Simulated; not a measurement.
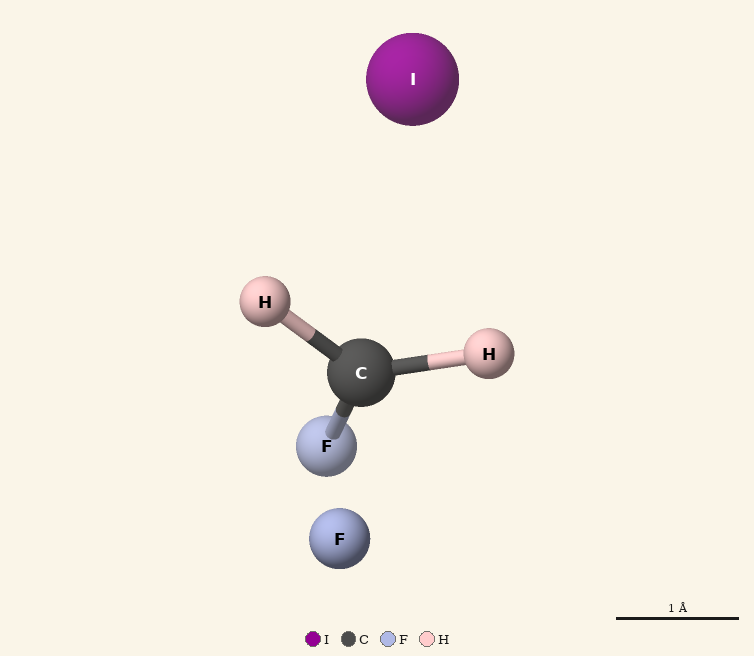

Starting geometry of the run.

Input:

```yaml
crystal:
  periodic: [false, false, false]
  atoms:
    - {symbol: I, position_ang: [-2.266006, -0.579881, 0.774552]}
    - {symbol: C, position_ang: [0.196508, 0.043511, -0.075594]}
    - {symbol: F, position_ang: [0.193327, -0.785791, -1.097203]}
    - {symbol: F, position_ang: [1.795917, 0.724002, -0.288521]}
    - {symbol: H, position_ang: [0.404249, -0.384554, 0.896330]}
    - {symbol: H, position_ang: [-0.323995, 0.982712, -0.209463]}
basis:
  gaussian: {orbitals: def2-SVPD}
total_charge: -1
hamiltonian: {xc: pbe0, dispersion: d4}
saddle:
  f_tol: 0.03
  max_steps: 150
  mode_guess:
    - [-0.9193, -0.2327, 0.3174]
    - [1.8326, 0.6213, -0.4390]
    - [0.0000, 0.0000, 0.0000]
    - [-0.9133, -0.3886, 0.1216]
    - [0.0000, 0.0000, 0.0000]
    - [0.0000, 0.0000, 0.0000]
```

What the program printed (its end):

```
the calculation of the forces begins
reference -14593.42937644 eV, -536.2986378026 hartree; 26, 26 occupied and 91, 91 virtual orbitals, 1354 factors
these checks for a lower state are left out or cut short: stability, starts, cluster_reference, orbital_swaps, neighbouring_geometries, increment
1354 factors; integrals over basis functions are off by at most 2.0e-4 eV
mean field -14593.42781607 eV, -536.2985804598 hartree, gradient 2.5e-6 eV, S^2 0.000000; 0 other end points of the search recorded, 0 dependent functions left out
the calculation of the forces begins
reference -14593.42786831 eV, -536.2985823796 hartree; 26, 26 occupied and 91, 91 virtual orbitals, 1354 factors
these checks for a lower state are left out or cut short: stability, starts, cluster_reference, orbital_swaps, neighbouring_geometries, increment
1354 factors; integrals over basis functions are off by at most 2.0e-4 eV
mean field -14593.42932396 eV, -536.2986358739 hartree, gradient 3.0e-6 eV, S^2 0.000000; 0 other end points of the search recorded, 0 dependent functions left out
the calculation of the forces begins
reference -14593.42937621 eV, -536.2986377939 hartree; 26, 26 occupied and 91, 91 virtual orbitals, 1354 factors
these checks for a lower state are left out or cut short: stability, starts, cluster_reference, orbital_swaps, neighbouring_geometries, increment
1354 factors; integrals over basis functions are off by at most 2.0e-4 eV
mean field -14593.42988392 eV, -536.2986564520 hartree, gradient 3.0e-6 eV, S^2 0.000000; 0 other end points of the search recorded, 0 dependent functions left out
the calculation of the forces begins
reference -14593.42993616 eV, -536.2986583719 hartree; 26, 26 occupied and 91, 91 virtual orbitals, 1354 factors
saddle step  45: F+E_penalty+E_count = -14593.49807905 eV  max|allowed force component| = 2.961e-2 eV/Å  curvature = -0.0264 eV/Å²  mode residual = 9.29e-2 eV/Å²  Δτ_max = 0.0505 Å  (12 rotations, 19 force calls, 347 SCF iters)  cluster: 3 rotations left out, max|force component along them| = 3.226e-7 eV/Å
Error: the saddle search stopped after 45 steps at a force within `saddle.f_tol`, on a geometry that it can call neither a saddle nor a minimum. The deciding curvature is -0.026 ± 0.002 eV/Å² (`saddle.curvature_tol` = 5.0e-2) with a residual of 9.29e-2 eV/Å² (`saddle.rotation.residual_tol` = 1.0e-1); the other curvature read beside it is +0.021 ± 0.045 eV/Å². A curvature within its tolerance of zero comes of noisy forces (tighten `saddle.dr2_threshold` and, under a hybrid functional on plane waves, `saddle.exx_energy_threshold`; in a Gaussian basis set `accuracy: high`), of a flat stretch of a valley (tighten `saddle.f_tol`), or of solves that end off the electron count, as they can under `cold` smearing where the levels leave a gap (set `scf.occupations.method` to `fixed`, `gaussian`, `fermi_dirac` or, not under a hybrid functional, `methfessel_paxton`). For a residual above its tolerance raise `saddle.rotation.max_rotations` and `saddle.rotation.max_unguided_rotations`, or loosen `saddle.rotation.residual_tol` where the forces' noise keeps it out of reach. The ± is a reading's asymmetry, taken as the error of a positive curvature. Such a curvature stays undecided where it or the other curvature read, less its own ±, is not over `saddle.curvature_tol`. A negative one must be confirmed at half of `saddle.amplitude`, with the atoms moved between the exchange–correlation grid's points (not under `hamiltonian.xc: hf`) and by an estimate at the nearby stationary point. Where `saddle.amplitude` is far under its default, raise it towards the default first. Otherwise see `saddle.amplitude`. From 27 of its steps this search moved with no negative curvature along its mode to follow. A search started from a geometry of this one does not count those moves and, where it converges, warns only of its own. With `saddle.order_check` unset, a search from the last step can check the order less strictly than this one. `saddle.order_check: true` asks for the full check and warns where it cannot tell
F+E_penalty+E_count at the last step = -14593.49807905 eV
to start another search from the last step: its geometry and its mode (saddle.mode_guess, Cartesian), with saddle.order_check: true (the message says why):
  atoms:
    - { symbol: I, position_ang: [-2.39476453, -0.47181416, 0.99273646] }
    - { symbol: C, position_ang: [-0.71196228, -0.66194548, -0.34794210] }
    - { symbol: F, position_ang: [-0.97868399, -1.58054107, -1.30733772] }
    - { symbol: F, position_ang: [4.49540009, 3.37871412, 1.20855256] }
    - { symbol: H, position_ang: [0.14268503, -0.98698122, 0.25615653] }
    - { symbol: H, position_ang: [-0.55267432, 0.32256681, -0.80206472] }
  mode_guess:
    - [0.05890219, 0.01023153, -0.02620713]
    - [0.13815108, 0.12091472, 0.05898196]
    - [0.22827020, 0.13726958, 0.01872722]
    - [-0.65927479, -0.55207024, -0.24716347]
    - [0.11667121, 0.14183316, 0.09754369]
    - [0.11728011, 0.14182125, 0.09811773]
  order_check: true
```

The run did not converge.

Time and hardware: the run behind this (6 atoms in its input) lasted 12 min of wall time on 4 threads (processor not recorded). The program was a development build.
